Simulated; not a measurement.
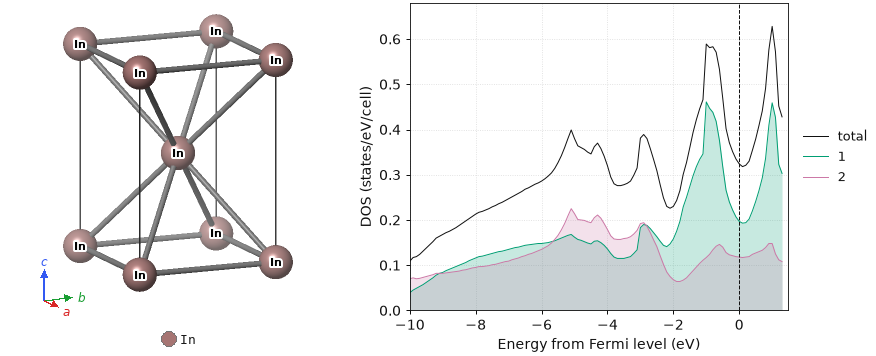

Density of states, beside the structure. Energies are counted from the Fermi level. The partial curves are projected on Löwdin-orthogonalised atomic shells.

Calculation on In, space group I4/mmm, 1 atom in the cell, bct type; a = 3.34 Å, b = 3.34 Å, c = 3.34 Å, α = 119.49°, β = 119.49°, γ = 90.89°.

DFT HSE06, scalar-relativistic, plane waves, PAW, no spin polarisation, 10×10×10 k mesh, Gaussian smearing of 0.05 eV.

The numbered curves are projections. Which is which? The candidates: In 5p, In 5s.

1 is In 5p; 2 is In 5s.

Metal or insulator, and how many states lie at the Fermi level?

It is a metal. The density of states at the Fermi level is about 0.33 per eV and cell (mean within 0.25 eV).

Cost: the HSE06 single point behind this took 14 min (wall time) on 4 threads (processor not recorded). The program was a development build.
